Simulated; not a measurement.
# Simulated STM of Ir(110)-(1x3)-O, hollow site, part 2 of 3

What would an STM show on Ir(110)-(1x3)-O, hollow site at several biases?

Plane-wave DFT, PBE-D3(BJ), built-in PAW (the session's first sound run).

So far, work function, upper face (eV): step 2 (relaxation) 5.07.

### Step 3. Images and spectra

This step: plane-wave DFT, PBE-D3(BJ), built-in PAW; Tersoff-Hamann images.

In the Tersoff-Hamann model the current follows the density of the states between the Fermi level and the bias, at the tip's place. That density is a faint tail, so the mesh is dense, empty bands are added and converged tightly, and narrow windows give the spectrum.

Input file input.yaml:

```yaml
crystal:
  lattice:
    - [11.52, 0.0, 0.0]
    - [0.0, 2.7152900398, 0.0]
    - [0.0, 0.0, 22.9305800795]
  atoms:
    - { symbol: Ir, position: [1.7e-09, 0.0, 0.3706840372] }
    - { symbol: Ir, position: [0.3333333317, 0.0, 0.3706840372] }
    - { symbol: Ir, position: [0.6666666667, 0.0, 0.3706840372] }
    - { symbol: Ir, position: [0.1666666667, 0.5, 0.4298907828] }
    - { symbol: Ir, position: [0.5000000017, 0.5, 0.4298907828] }
    - { symbol: Ir, position: [0.8333333317, 0.5, 0.4298907828] }
    - { symbol: Ir, position: [-0.0002818381, 0.0, 0.4851962539] }
    - { symbol: Ir, position: [0.3336151714, 0.0, 0.4851962539] }
    - { symbol: Ir, position: [0.6666666667, 0.0, 0.4864349109] }
    - { symbol: Ir, position: [0.1666666667, 0.5, 0.5461677697] }
    - { symbol: Ir, position: [0.4976099727, 0.5, 0.5530355606] }
    - { symbol: Ir, position: [0.8357233606, 0.5, 0.5530355606] }
    - { symbol: Ir, position: [0.0003987835, 0.0, 0.6014963509] }
    - { symbol: Ir, position: [0.3329345499, 0.0, 0.6014963509] }
    - { symbol: Ir, position: [0.6666666667, 0.0, 0.6007433361] }
    - { symbol: O, position: [0.1666666667, 0.5, 0.6330699188] }
kpoints:
  mp_grid: { grid: [6, 22, 1] }
hamiltonian:
  xc: pbe
  dispersion: d3bj
scf:
  occupations: { method: fermi_dirac, width: 0.05 }
  convergence: { dr2_threshold: 1.0e-09 }
  n_extra_bands: 31
efield:
  axis: 3
  dipole_correction: true
  ramp_position: 0.97
  ramp_width: 0.06
output:
  band_densities:
    - { e_range: [-0.05, 0] }
    - { e_range: [-0.4, 0] }
    - { e_range: [-1.2, 0] }
    - { e_range: [0, 0.05] }
    - { e_range: [0, 0.4] }
    - { e_range: [0, 1.2] }
    - { e_range: [-2.0, -1.8] }
    - { e_range: [-1.8, -1.6] }
    - { e_range: [-1.6, -1.4] }
    - { e_range: [-1.4, -1.2] }
    - { e_range: [-1.2, -1.0] }
    - { e_range: [-1.0, -0.8] }
    - { e_range: [-0.8, -0.6] }
    - { e_range: [-0.6, -0.4] }
    - { e_range: [-0.4, -0.2] }
    - { e_range: [-0.2, 0.0] }
    - { e_range: [0.0, 0.2] }
    - { e_range: [0.2, 0.4] }
    - { e_range: [0.4, 0.6] }
    - { e_range: [0.6, 0.8] }
    - { e_range: [0.8, 1.0] }
    - { e_range: [1.0, 1.2] }
    - { e_range: [1.2, 1.4] }
    - { e_range: [1.4, 1.6] }
    - { e_range: [1.6, 1.8] }
    - { e_range: [1.8, 2.0] }
  band_residual_tolerance: 0.0001
  dos: { projected: true, e_range: [-5, 4] }
  write_potential: true
  write_density: true
  volumetric_format: npy
```

On the command line:

```
> dft run input.yaml --threads 4 --pin off --max-ram 12288MiB --backend cpu --events-out ev --progress --plain --runs-dir out
```

Numbers of over 12 decimals in the logs are rounded to 6 here.

The log of the run:

```text
[...]
Crystal: 16 atoms, lattice volume = 717.272 Å³
Basis set: ecut = 420 eV, 14111 PW (Γ)
Bands: 162, of which v1, the nominal top of the filled ones, is band 131 counted from 1 (130 counted from 0)
Symmetry: 4 space group operations
[...]
k-points: 48 of 132
[...]
SCF iter   1: F=—  HF=-179591.496846 eV  |F-HF|=—  |Δ(HF+E_count)|=         —  Δρ=1.28e-2  dr2=1.44e1  ethr=1.77e-3  p=-0.107 e·Å  D=-2.70e-2 V/Å  ΔV_dip=0.62 eV  dr2_dipole=4.86e0  V_vac-E_F(+/−)=5.17/4.55 eV  ⟨swp⟩=8.3  Hψ=33059  notcnv=0  defer=361
[...]
SCF iter  13: F=-179591.289991 eV  HF=-179591.289991 eV  |F-HF|=7.57e-10  |Δ(HF+E_count)|=   2.53e-9  Δρ=1.06e-7  dr2=1.56e-10  ethr=1.00e-12  p=-0.049 e·Å  D=-1.25e-2 V/Å  ΔV_dip=0.29 eV  dr2_dipole=3.14e-12  V_vac-E_F(+/−)=5.06/4.77 eV  ⟨swp⟩=24.2  Hψ=29307  notcnv=0
the search or the solves at the SCF's close seem to have found levels that the self-consistency loop had missed (the run counts 1). By its estimate they hold under 1e-12 electrons; where the run keeps them, the occupations were computed again with them
SCF 1 converged in 13 iterations: F = -179591.289991 eV  dr2 = 1.56e-10
[...]
NSCF: frozen V_eff on 22 k-points
efield: sawtooth ramp at fractional position 0.9700 (kept from the solve that this one continues, or follows in the run), width 0.0600; the density the first Hamiltonian is built on has a dipole p = -0.049 e·Å; the dipole correction subtracts the counter field D = -1.25e-2 V/Å, which shifts the + side's vacuum level by +0.29 eV against the − side's; the planar-averaged density in the ramp window peaks in size at 3.4e-6 e/Å³
WARN: The output density's exchange-correlation potential varies sharply where the density is thin. Do not read a vacuum level from v_tot or v_xc, or from such a field of the output density. On a cell that repeats whose density bears no net charge and no dipole along the vacuum's axis use v_es (v_loc + v_h of the components); under efield.dipole_correction with no amplitude use v_es + v_field, which holds any externa [...]
SCF converged after 13 iterations
Free energy (F): -179591.289991 eV
[...]
Internal energy: -179591.106417 eV  (E = F + TS)
E sigma→0 (E₀):  -179591.198204 eV
Entropy (-TS):   -0.183574 eV (-11.473 meV/atom)
Fermi energy:    4.284439 eV
Dipole field:    D = -0.012476 V/Å  (p = -0.049454 e·Å, saw-weighted, corrected)
Work function:   Φ+ = 5.0555 eV   Φ− = 4.7694 eV
[...]
--- Band table (eV; the first three rows and the last of 48) ---
  k-point 0: bands = [... 127 lower, 3.7698, 3.8842, 3.9089, 3.9259, 4.0446, 4.3135, 4.3296, 4.4179, ... 27 higher]
  k-point 1: bands = [... 127 lower, 3.6394, 3.8346, 3.8645, 4.1011, 4.1295, 4.2567, 4.3066, 4.3606, ... 27 higher]
  k-point 2: bands = [... 127 lower, 3.7003, 3.7130, 3.7960, 4.0790, 4.1965, 4.1980, 4.3429, 4.3959, ... 27 higher]
  k-point 47: bands = [... 127 lower, 4.8410, 4.9253, 5.1684, 5.1955, 5.2104, 5.2233, 5.2557, 5.2717, ... 27 higher]
--- Band densities, each state counted as filled ---
  window                                       electrons  max residual (eV)  cut levels
  e_range: [-0.05, 0]                           1.166667             3.2e-6           1
  e_range: [-0.4, 0]                            7.984848             3.2e-6           0
  e_range: [-1.2, 0]                           22.409091             3.2e-6           0
  e_range: [0, 0.05]                            0.878788             7.0e-6           0
  e_range: [0, 0.4]                             8.272727             2.0e-5           0
  e_range: [0, 1.2]                            25.378788             3.1e-5           0
  e_range: [-2, -1.8]                           4.545455             1.3e-6           0
  e_range: [-1.8, -1.6]                         3.500000             1.3e-6           0
  e_range: [-1.6, -1.4]                         3.621212             1.3e-6           0
  e_range: [-1.4, -1.2]                         3.954545             1.2e-6           0
  e_range: [-1.2, -1]                           3.651515             1.6e-6           0
  e_range: [-1, -0.8]                           4.000000             1.5e-6           0
  e_range: [-0.8, -0.6]                         3.500000             1.4e-6           0
  e_range: [-0.6, -0.4]                         3.272727             1.9e-6           0
  e_range: [-0.4, -0.2]                         3.136364             1.8e-6           0
  e_range: [-0.2, 0]                            4.848485             3.2e-6           0
  e_range: [0, 0.2]                             3.863636             2.0e-5           0
  e_range: [0.2, 0.4]                           4.409091             1.6e-5           0
  e_range: [0.4, 0.6]                           4.515152             3.1e-5           0
  e_range: [0.6, 0.8]                           4.727273             3.1e-5           0
  e_range: [0.8, 1]                             4.469697             2.9e-5           0
  e_range: [1, 1.2]                             3.393939             2.3e-5           0
  e_range: [1.2, 1.4]                           1.893939             2.2e-5           0
  e_range: [1.4, 1.6]                           1.378788             1.6e-5           0
  e_range: [1.6, 1.8]                           0.742424             1.6e-5           0
  e_range: [1.8, 2]                             1.075758             1.8e-5           0
```

It took 8.2 min on 4 threads of Arm Neoverse V1, shared host; peak memory 6.4 GiB; 32 min of CPU time.

This step gave:

- energy at zero smearing: -179591.1982 eV
- work function, upper face: 5.055 eV
- work function, lower face: 4.769 eV
- dipole along the normal: -0.04945 e·Å
- decay constant at -0.05 V: 1.238 Å⁻¹
- decay constant at -0.4 V: 1.255 Å⁻¹
- decay constant at -1.2 V: 1.282 Å⁻¹
- decay constant at +0.05 V: 1.192 Å⁻¹
- decay constant at +0.4 V: 1.171 Å⁻¹
- decay constant at +1.2 V: 1.162 Å⁻¹
- step between the vacuum levels: 0.2861 eV

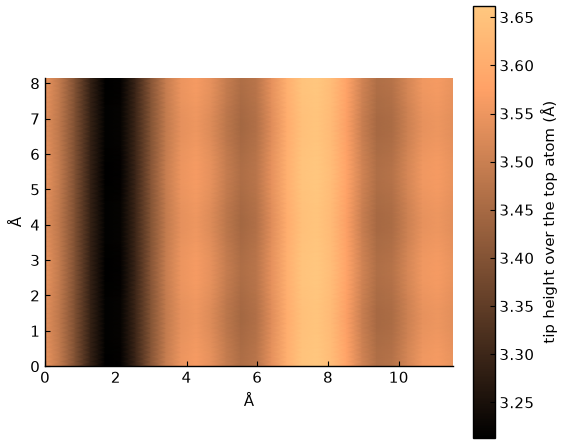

Tip height over the top atom over a1 and a2. Constant current at the density 1.085e-06 e/Å^3, sample bias +0.05 V. The cell is repeated, with its origin at the lower left corner.

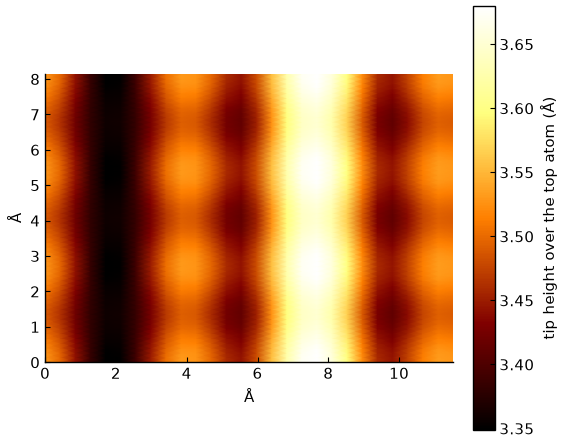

Tip height over the top atom over a1 and a2. Constant current at the density 3.582e-05 e/Å^3, sample bias +1.2 V. The cell is repeated, with its origin at the lower left corner.

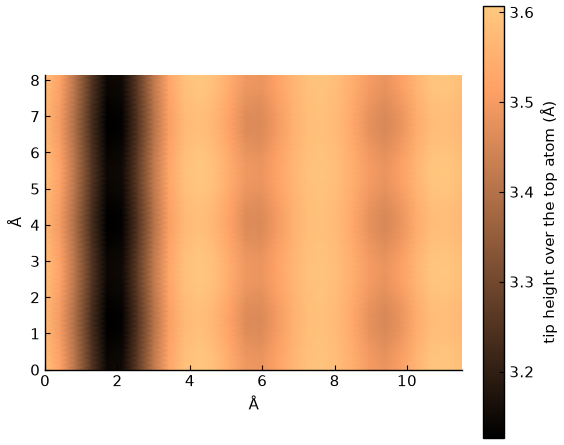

Tip height over the top atom over a1 and a2. Constant current at the density 5.097e-06 e/Å^3, sample bias -0.4 V. The cell is repeated, with its origin at the lower left corner.

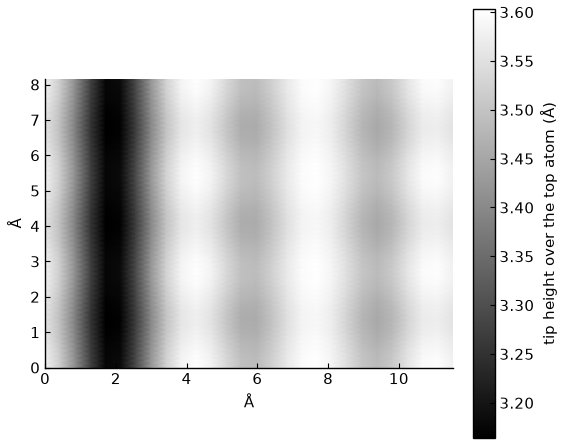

Tip height over the top atom over a1 and a2. Constant current at the density 1.052e-05 e/Å^3, sample bias -1.2 V. The cell is repeated, with its origin at the lower left corner.

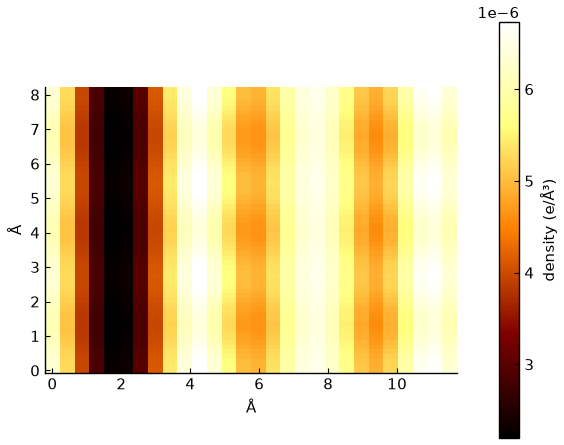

Density over a1 and a2. Constant height 3.5 Å over the top atom, sample bias -0.4 V. The cell is repeated, with its origin at the lower left corner.

Table of local density of states 4 A over the top atom by energy, zero at the Fermi level; values in e/(Å³ eV):

```
energy (eV)  mean over the cell  over O (atom 16)  over Ir (atom 13)
      -1.90              6.9e-7            2.4e-7             6.0e-7
      -1.70              7.6e-7            3.2e-7             7.5e-7
      -1.50              1.7e-6            4.2e-7             1.6e-6
      -1.30              1.6e-6            6.0e-7             2.0e-6
      -1.10              1.1e-6            3.4e-7             1.2e-6
      -0.90              2.5e-6            1.0e-6             2.7e-6
      -0.70              2.0e-6            1.4e-6             2.2e-6
      -0.50              1.7e-6            9.2e-7             2.4e-6
      -0.30              1.8e-6            1.2e-6             3.1e-6
      -0.10              5.4e-6            2.2e-6             5.5e-6
      -0.03              4.8e-6            2.2e-6             4.4e-6
       0.03              6.6e-6            3.6e-6             7.0e-6
       0.10              1.3e-5            2.8e-6             9.8e-6
       0.30              9.6e-6            3.4e-6             8.6e-6
       0.50              1.1e-5            9.1e-6             1.3e-5
       0.70              7.4e-6            5.6e-6             8.8e-6
       0.90              6.4e-6            8.6e-6             6.9e-6
       1.10              8.4e-6            1.3e-5             1.0e-5
       1.30              7.4e-6            1.4e-5             1.0e-5
       1.50              7.6e-6            1.2e-5             9.5e-6
       1.70              8.9e-6            1.6e-5             1.4e-5
       1.90              1.1e-5            1.6e-5             1.4e-5
```

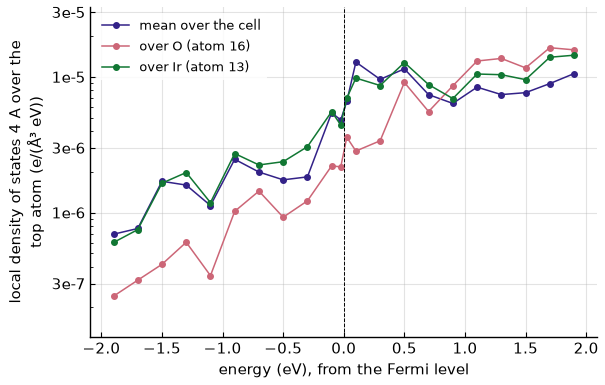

Local density of states 4 A over the top atom, plotted against energy.

States from 0 to 1.2 eV. Planar mean of the window's density against height over the top atom:

```
height over the top atom (Å)  planar mean of the window's density (e/Å³)
                        1.50                                     0.00331
                        1.75                                     0.00190
                        2.00                                     0.00109
                        2.25                                      6.2e-4
                        2.50                                      3.5e-4
                        2.75                                      2.0e-4
                        3.00                                      1.1e-4
                        3.25                                      6.4e-5
                        3.50                                      3.6e-5
                        3.75                                      2.0e-5
                        4.00                                      1.1e-5
                        4.25                                      6.3e-6
                        4.50                                      3.5e-6
                        4.75                                      2.0e-6
                        5.00                                      1.1e-6
                        5.25                                      6.1e-7
                        5.50                                      3.4e-7
                        5.75                                      1.9e-7
                        6.00                                      1.1e-7
                        6.25                                      6.2e-8
                        6.50                                      3.5e-8
                        6.75                                      2.0e-8
```

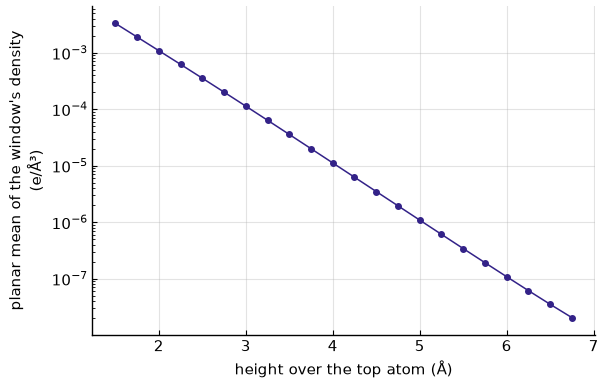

Planar mean of the window's density, plotted against height over the top atom.

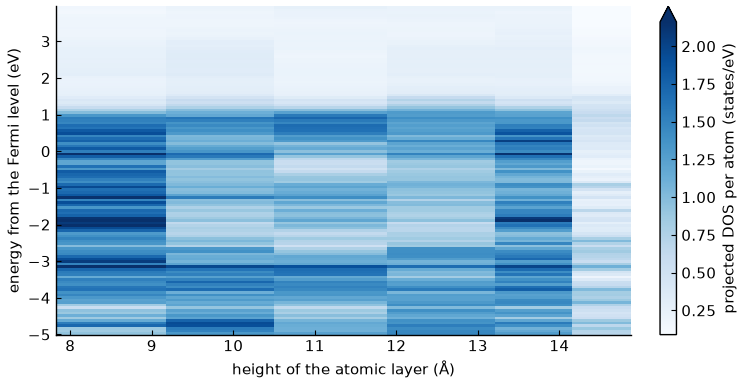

Projected DOS per atom over height of the atomic layer and energy from the Fermi level. Layers: Ir3 Ir3 Ir3 Ir3 Ir3 O from below.

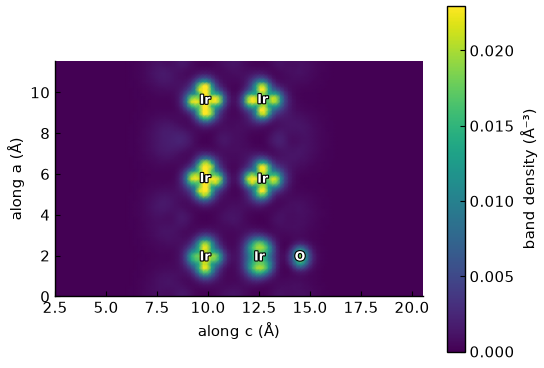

Band density in the ca plane at fractional y = 0.500, with atoms of Ir and O within 0.2 Å of it. The far vacuum is left out of the map.

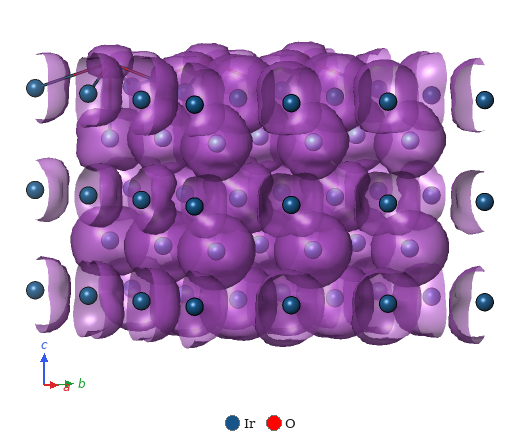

Surface of band density = 0.0058 Å⁻³, which holds about 70 % of the integral of its size. 1×3×1 cells are drawn. Bonds to atoms that aren't drawn are left out.

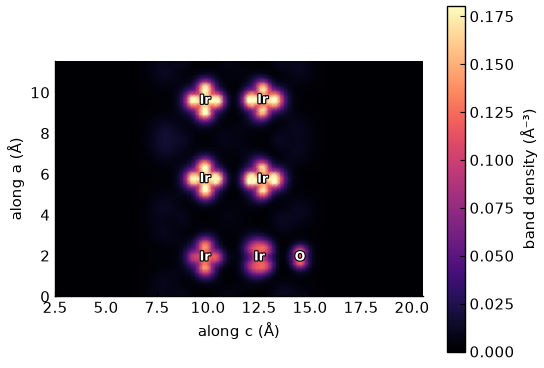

Band density in the ca plane at fractional y = 0.500, with atoms of Ir and O within 0.2 Å of it. The far vacuum is left out of the map.

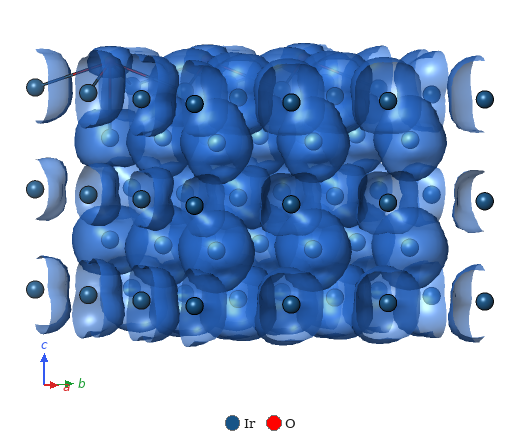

Surface of band density = 0.038 Å⁻³, which holds about 70 % of the integral of its size. 1×3×1 cells are drawn. Bonds to atoms that aren't drawn are left out.

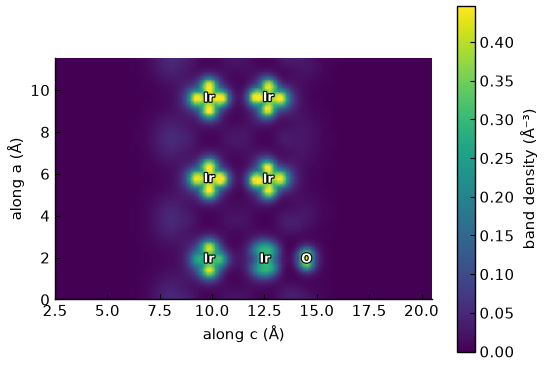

Band density in the ca plane at fractional y = 0.500, with atoms of Ir and O within 0.2 Å of it. The far vacuum is left out of the map.

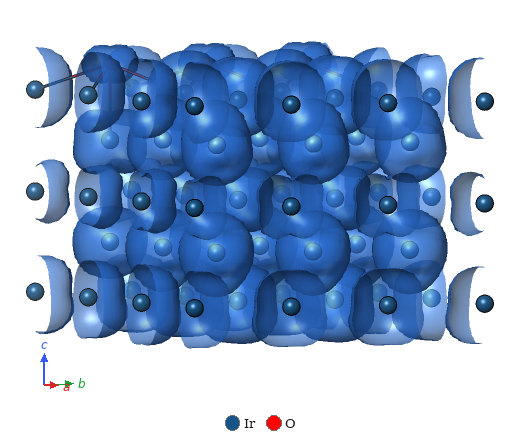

Surface of band density = 0.098 Å⁻³, which holds about 70 % of the integral of its size. 1×3×1 cells are drawn. Bonds to atoms that aren't drawn are left out.

By hand: a state at energy E under a flat barrier decays with κ = 0.512 √(barrier in eV) Å⁻¹. For the window at +0.05 V the mean barrier is 5.06 − (+0.03) = 5.03 eV, so κ = 1.15 Å⁻¹ for states at the zone centre; the fit gives 1.19 Å⁻¹. It is larger, as for states with momentum along the surface, which decay faster.

Over the biases and setpoints the corrugation runs from 0.34 to 0.89 Å.

[end of part 2 of 3]

[Logs are printed without paths, hosts, clocks, repeated set-up lines and the standing remarks that a program may print on its own settings, such as how far it seeks lower states.]

[Hosts, paths, dates, database ids (printed as entryN), source tags and the programs' standing remarks are cut or masked in the printed files.]
